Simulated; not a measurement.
**Nudged elastic band of C3H9ClSi (part 1 of 2)**

The run: nudged elastic band of C3H9ClSi. Method and program: UKS PBE0-D4/6-31G.

It belongs to a series of runs on one base structure; here: band between the two ends. Figures and captions count atoms from 1; the log counts them from 0 in places.

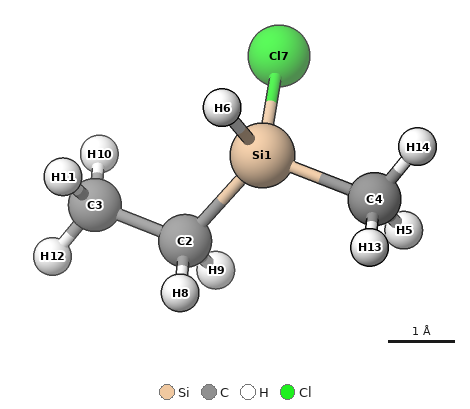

Figure 1. The starting structure (ball-and-stick view, seen at a tilt; atoms are numbered from 1 in the order of the input). Bond lengths as drawn: Cl–Si 2.20 Å, C–C 1.53 Å, C–H 1.09 to 1.10 Å, C–Si 1.89 to 1.90 Å and H–Si 1.50 Å.

Key numbers

| quantity | value |
| --- | --- |
| outcome | converged |
| highest image above the start | 4.515 eV |
| highest image above the end | 2.042 eV |
| hardware | 2 threads of Intel Xeon (Granite Rapids), 16 GiB of memory available, shared host |
| wall time | 5.6 min (CPU time 11 min) |
| peak memory | 0.32 GiB |

Notes

Whether the highest image is a saddle point, and of what order, was not checked.

Input file
```yaml
crystal:
  periodic: [false, false, false]
  atoms:
    - { symbol: Si, position_ang: [0.187018, 0.452435, 0.723613] }
    - { symbol: C, position_ang: [-0.206159, -0.654598, -0.771861] }
    - { symbol: C, position_ang: [-1.363384, -1.627221, -0.526127] }
    - { symbol: C, position_ang: [1.608432, 1.667001, 0.424521] }
    - { symbol: H, position_ang: [1.401134, 2.289751, -0.451374] }
    - { symbol: H, position_ang: [0.39654, -0.367617, 1.96616] }
    - { symbol: Cl, position_ang: [-1.616929, 1.64087, 1.135608] }
    - { symbol: H, position_ang: [0.715562, -1.201135, -1.020351] }
    - { symbol: H, position_ang: [-0.423056, -0.003554, -1.62847] }
    - { symbol: H, position_ang: [-2.288268, -1.08805, -0.295562] }
    - { symbol: H, position_ang: [-1.150364, -2.298194, 0.313877] }
    - { symbol: H, position_ang: [-1.549208, -2.248308, -1.409226] }
    - { symbol: H, position_ang: [2.540311, 1.11603, 0.250118] }
    - { symbol: H, position_ang: [1.748373, 2.322588, 1.288977] }
magnetization:
  spin_polarized: true
basis:
  gaussian: { orbitals: "6-31G" }
hamiltonian:
  xc: pbe0
  dispersion: d4
neb:
  order_check: false
  images: 5
  f_tol: 0.05
  max_iterations: 60
  final_atoms:
    - { symbol: Si, position_ang: [0.28112406, 0.99064916, 1.9279812] }
    - { symbol: C, position_ang: [-0.22108915, -0.63084591, -1.74262155] }
    - { symbol: C, position_ang: [-0.9947248, -1.38601283, -0.66485615] }
    - { symbol: C, position_ang: [1.7145717, 1.65388715, 1.25466913] }
    - { symbol: H, position_ang: [0.41882203, 0.14417491, -1.30340908] }
    - { symbol: H, position_ang: [0.12422994, -0.21864685, 2.77712183] }
    - { symbol: Cl, position_ang: [-1.63489435, 1.91836407, 1.58550511] }
    - { symbol: H, position_ang: [0.42324963, -1.30694155, -2.31726283] }
    - { symbol: H, position_ang: [-0.90225545, -0.13997823, -2.447596] }
    - { symbol: H, position_ang: [-1.65902188, -0.71476372, -0.10754268] }
    - { symbol: H, position_ang: [-0.31618674, -1.86510392, 0.05193309] }
    - { symbol: H, position_ang: [-1.61931413, -2.1746047, -1.09997835] }
    - { symbol: H, position_ang: [2.67299577, 1.17877091, 1.43936234] }
    - { symbol: H, position_ang: [1.71249537, 2.5510495, 0.64659692] }
  initial_path:
    images:
      - { positions_ang: [[0.187018, 0.452435, 0.723613], [-0.206159, -0.654598, -0.771861], [-1.363384, -1.627221, -0.526127], [1.608432, 1.667001, 0.424521], [1.401134, 2.289751, -0.451374], [0.39654, -0.367617, 1.96616], [-1.616929, 1.64087, 1.135608], [0.715562, -1.201135, -1.020351], [-0.423056, -0.003554, -1.62847], [-2.288268, -1.08805, -0.295562], [-1.150364, -2.298194, 0.313877], [-1.549208, -2.248308, -1.409226], [2.540311, 1.11603, 0.250118], [1.748373, 2.322588, 1.288977]] }
      - { positions_ang: [[0.16130559, 0.49686763, 0.90247449], [-0.16472502, -0.55006932, -0.74463937], [-1.29265389, -1.57657466, -0.56444969], [1.57810582, 1.57971808, 0.39596522], [1.23767664, 1.74987193, -0.52388302], [0.29044118, -0.36521407, 2.09959366], [-1.58253987, 1.68599032, 1.26459059], [0.7470644, -1.09182638, -1.02475723], [-0.44558284, 0.11546013, -1.56261925], [-2.22472369, -1.08697982, -0.28882476], [-1.0418343, -2.28753875, 0.21977543], [-1.47324306, -2.13702994, -1.48114933], [2.53166898, 1.08968642, 0.34984236], [1.67904207, 2.37763642, 0.9579839]] }
      - { positions_ang: [[0.13559318, 0.54130026, 1.08133599], [-0.12329105, -0.44554063, -0.71741773], [-1.22192377, -1.52592832, -0.60277238], [1.54777963, 1.49243517, 0.36740944], [1.07421929, 1.20999286, -0.59639205], [0.18434237, -0.36281113, 2.23302732], [-1.54815074, 1.73111064, 1.39357319], [0.7785668, -0.98251775, -1.02916347], [-0.46810969, 0.23447425, -1.49676849], [-2.16117938, -1.08590963, -0.28208752], [-0.93330461, -2.2768835, 0.12567386], [-1.39727813, -2.02575188, -1.55307265], [2.52302696, 1.06334284, 0.44956671], [1.60971114, 2.43268484, 0.62699079]] }
      - { positions_ang: [[0.10988077, 0.58573289, 1.26019748], [-0.08185707, -0.34101195, -0.6901961], [-1.15119366, -1.47528199, -0.64109508], [1.51745345, 1.40515225, 0.33885367], [0.91076193, 0.67011379, -0.66890107], [0.07824355, -0.3604082, 2.36646098], [-1.51376161, 1.77623096, 1.52255578], [0.81006919, -0.87320913, -1.0335697], [-0.49063653, 0.35348838, -1.43091774], [-2.09763507, -1.08483945, -0.27535028], [-0.82477491, -2.26622825, 0.03157228], [-1.32131319, -1.91447382, -1.62499598], [2.51438494, 1.03699926, 0.54929107], [1.54038021, 2.48773326, 0.29599769]] }
      - { positions_ang: [[0.16696187, 0.72070498, 1.48279205], [-0.12826777, -0.43762327, -1.04100458], [-1.09903738, -1.4455256, -0.64901543], [1.58315953, 1.48806388, 0.64412549], [0.74678197, 0.49480083, -0.88040374], [0.09357235, -0.31315442, 2.50334793], [-1.55413919, 1.82360866, 1.54353889], [0.68112934, -1.0177866, -1.46146741], [-0.62784284, 0.18899951, -1.76981049], [-1.95143067, -0.96148087, -0.21941441], [-0.65524552, -2.13252014, 0.03835922], [-1.42064684, -2.00118411, -1.4499901], [2.56725522, 1.08425648, 0.8459815], [1.59775193, 2.50883867, 0.4128641]] }
      - { positions_ang: [[0.22404296, 0.85567707, 1.70538662], [-0.17467846, -0.53423459, -1.39181306], [-1.04688109, -1.41576922, -0.65693579], [1.64886561, 1.57097552, 0.94939731], [0.582802, 0.31948787, -1.09190641], [0.10890115, -0.26590063, 2.64023488], [-1.59451677, 1.87098637, 1.564522], [0.55218949, -1.16236407, -1.88936512], [-0.76504914, 0.02451064, -2.10870325], [-1.80522627, -0.83812229, -0.16347855], [-0.48571613, -1.99881203, 0.04514616], [-1.51998049, -2.08789441, -1.27498423], [2.62012549, 1.13151369, 1.14267192], [1.65512365, 2.52994408, 0.52973051]] }
      - { positions_ang: [[0.28112406, 0.99064916, 1.9279812], [-0.22108915, -0.63084591, -1.74262155], [-0.9947248, -1.38601283, -0.66485615], [1.7145717, 1.65388715, 1.25466913], [0.41882203, 0.14417491, -1.30340908], [0.12422994, -0.21864685, 2.77712183], [-1.63489435, 1.91836407, 1.58550511], [0.42324963, -1.30694155, -2.31726283], [-0.90225545, -0.13997823, -2.447596], [-1.65902188, -0.71476372, -0.10754268], [-0.31618674, -1.86510392, 0.05193309], [-1.61931413, -2.1746047, -1.09997835], [2.67299577, 1.17877091, 1.43936234], [1.71249537, 2.5510495, 0.64659692]] }
```

Launched with:
```bash
dft run input.yaml --threads 2 --pin off --max-ram 3072MiB --backend cpu --events-out ev --progress --plain --runs-dir out
```

Log
```
Engine: dft, x86_64-unknown-linux-gnu
Functional definition: PBE0
  parameter a = 0.25
  parameter kappa = 0.804
  parameter beta = 0.06672455060314922
  exchange = (1 - a)*pbe_x(kappa = kappa, mu = beta*pi^2/3) + a*exact_x
  correlation = pbe_c(beta = beta)
1014 factors; integrals over basis functions are off by at most 1.6e-4 eV
mean field evaluation 1: about -23638.9434 eV, gradient 3.7e1 eV
mean field evaluation 2: about -23637.5494 eV, gradient 3.9e1 eV
mean field evaluation 4: about -23645.6666 eV, gradient 1.1e0 eV
mean field evaluation 8: about -23645.6608 eV, gradient 1.4e-2 eV
mean field -23645.66084255 eV, -868.9620083592 hartree, gradient 2.8e-5 eV, S^2 0.000000; 0 other end points of the search recorded, 0 dependent functions left out
the calculation of the forces begins
reference -23645.66086495 eV, -868.9620091824 hartree; 29, 29 occupied and 42, 42 virtual orbitals, 1014 factors
1014 factors; integrals over basis functions are off by at most 2.0e-4 eV
mean field evaluation 16: about -23619.7413 eV, gradient 5.8e1 eV
mean field evaluation 32: about -23642.0098 eV, gradient 4.5e0 eV
mean field -23643.21614795 eV, -868.8721674898 hartree, gradient 4.3e-5 eV, S^2 0.000000; 1 other end points of the search recorded, 0 dependent functions left out
[... from here on the field's lines of each further geometry are left out, up to the last ...]
NEB iter   1: max|band force component| = 5.547e0 eV/Å  barrier→ = 6.2035 eV  barrier← = 3.7307 eV  Δτ_max = 0.2000 Å  (332 SCF iters)
NEB iter   2: max|band force component| = 2.181e0 eV/Å  barrier→ = 3.8612 eV  barrier← = 1.3885 eV  Δτ_max = 0.2000 Å  (184 SCF iters)
NEB iter   3: max|band force component| = 1.341e0 eV/Å  barrier→ = 3.6702 eV  barrier← = 1.1974 eV  Δτ_max = 0.2000 Å  (143 SCF iters)
NEB iter   4: max|band force component| = 7.506e-1 eV/Å  barrier→ = 3.5662 eV  barrier← = 1.0934 eV  Δτ_max = 0.1742 Å  (148 SCF iters)
NEB iter   5: max|band force component| = 6.826e-1 eV/Å  barrier→ = 3.2397 eV  barrier← = 0.7669 eV  Δτ_max = 0.0704 Å  (143 SCF iters)
NEB iter   6: max|band force component| = 3.072e0 eV/Å  barrier→ = 3.2296 eV  barrier← = 0.7568 eV  CI = image 3  Δτ_max = 0.2000 Å  (145 SCF iters)
NEB iter   7: max|band force component| = 1.686e0 eV/Å  barrier→ = 3.2403 eV  barrier← = 0.7675 eV  CI = image 4  Δτ_max = 0.1947 Å  (138 SCF iters)
NEB iter   8: max|band force component| = 1.466e0 eV/Å  barrier→ = 3.3585 eV  barrier← = 0.8857 eV  CI = image 4  Δτ_max = 0.1964 Å  (141 SCF iters)
NEB iter   9: max|band force component| = 2.002e0 eV/Å  barrier→ = 3.3916 eV  barrier← = 0.9189 eV  CI = image 3  Δτ_max = 0.2000 Å  (146 SCF iters)
NEB iter  10: max|band force component| = 1.387e0 eV/Å  barrier→ = 3.3636 eV  barrier← = 0.8908 eV  CI = image 4  Δτ_max = 0.1983 Å  (145 SCF iters)
NEB iter  11: max|band force component| = 2.147e0 eV/Å  barrier→ = 3.5530 eV  barrier← = 1.0802 eV  CI = image 3  Δτ_max = 0.2000 Å  (146 SCF iters)
NEB iter  12: max|band force component| = 1.478e0 eV/Å  barrier→ = 3.2387 eV  barrier← = 0.7659 eV  CI = image 4  Δτ_max = 0.1971 Å  (142 SCF iters)
NEB iter  13: max|band force component| = 3.160e0 eV/Å  barrier→ = 3.5844 eV  barrier← = 1.1117 eV  CI = image 3  Δτ_max = 0.1041 Å  (158 SCF iters)
NEB iter  14: max|band force component| = 2.375e0 eV/Å  barrier→ = 3.3331 eV  barrier← = 0.8603 eV  CI = image 3  Δτ_max = 0.2000 Å  (143 SCF iters)
NEB iter  15: max|band force component| = 3.117e0 eV/Å  barrier→ = 3.3260 eV  barrier← = 0.8532 eV  CI = image 3  Δτ_max = 0.2000 Å  (141 SCF iters)
NEB iter  16: max|band force component| = 2.791e0 eV/Å  barrier→ = 4.8216 eV  barrier← = 2.3488 eV  CI = image 3  Δτ_max = 0.2000 Å  (148 SCF iters)
NEB iter  17: max|band force component| = 2.065e0 eV/Å  barrier→ = 5.2833 eV  barrier← = 2.8105 eV  CI = image 3  Δτ_max = 0.1953 Å  (151 SCF iters)
NEB iter  18: max|band force component| = 1.215e0 eV/Å  barrier→ = 4.9573 eV  barrier← = 2.4845 eV  CI = image 3  Δτ_max = 0.1947 Å  (144 SCF iters)
NEB iter  19: max|band force component| = 9.037e-1 eV/Å  barrier→ = 4.7895 eV  barrier← = 2.3167 eV  CI = image 3  Δτ_max = 0.1996 Å  (143 SCF iters)
NEB iter  20: max|band force component| = 7.281e-1 eV/Å  barrier→ = 4.6723 eV  barrier← = 2.1995 eV  CI = image 3  Δτ_max = 0.2000 Å  (141 SCF iters)
NEB iter  21: max|band force component| = 5.054e-1 eV/Å  barrier→ = 4.6052 eV  barrier← = 2.1324 eV  CI = image 3  Δτ_max = 0.1765 Å  (142 SCF iters)
NEB iter  22: max|band force component| = 4.377e-1 eV/Å  barrier→ = 4.5649 eV  barrier← = 2.0921 eV  CI = image 3  Δτ_max = 0.1246 Å  (142 SCF iters)
NEB iter  23: max|band force component| = 2.748e-1 eV/Å  barrier→ = 4.5387 eV  barrier← = 2.0659 eV  CI = image 3  Δτ_max = 0.0974 Å  (140 SCF iters)
NEB iter  24: max|band force component| = 1.643e-1 eV/Å  barrier→ = 4.5252 eV  barrier← = 2.0524 eV  CI = image 3  Δτ_max = 0.0972 Å  (138 SCF iters)
NEB iter  25: max|band force component| = 8.990e-2 eV/Å  barrier→ = 4.5210 eV  barrier← = 2.0482 eV  CI = image 3  Δτ_max = 0.1410 Å  (138 SCF iters)
NEB iter  26: max|band force component| = 8.262e-2 eV/Å  barrier→ = 4.5189 eV  barrier← = 2.0462 eV  CI = image 3  Δτ_max = 0.0704 Å  (132 SCF iters)
NEB iter  27: max|band force component| = 8.255e-2 eV/Å  barrier→ = 4.5175 eV  barrier← = 2.0447 eV  CI = image 3  Δτ_max = 0.0704 Å  (135 SCF iters)
NEB iter  28: max|band force component| = 9.100e-2 eV/Å  barrier→ = 4.5163 eV  barrier← = 2.0436 eV  CI = image 3  Δτ_max = 0.0354 Å  (134 SCF iters)
NEB iter  29: max|band force component| = 7.065e-2 eV/Å  barrier→ = 4.5157 eV  barrier← = 2.0429 eV  CI = image 3  Δτ_max = 0.0351 Å  (131 SCF iters)
NEB iter  30: max|band force component| = 9.378e-2 eV/Å  barrier→ = 4.5154 eV  barrier← = 2.0426 eV  CI = image 3  Δτ_max = 0.0176 Å  (133 SCF iters)
the calculation of the forces begins
reference -23643.20449565 eV, -868.8717392756 hartree; 29, 29 occupied and 42, 42 virtual orbitals, 1014 factors
1014 factors; integrals over basis functions are off by at most 1.9e-4 eV
mean field evaluation 1248: about -23641.1390 eV, gradient 2.6e-4 eV
mean field -23641.13896450 eV, -868.7958324057 hartree, gradient 7.8e-6 eV, S^2 0.000000; 1 other end points of the search recorded, 0 dependent functions left out
the calculation of the forces begins
reference -23641.13898816 eV, -868.7958332754 hartree; 29, 29 occupied and 42, 42 virtual orbitals, 1014 factors
NEB iter  31: max|band force component| = 3.180e-2 eV/Å  barrier→ = 4.5151 eV  barrier← = 2.0423 eV  CI = image 3  Δτ_max = 0.0000 Å  (290 SCF iters)
```
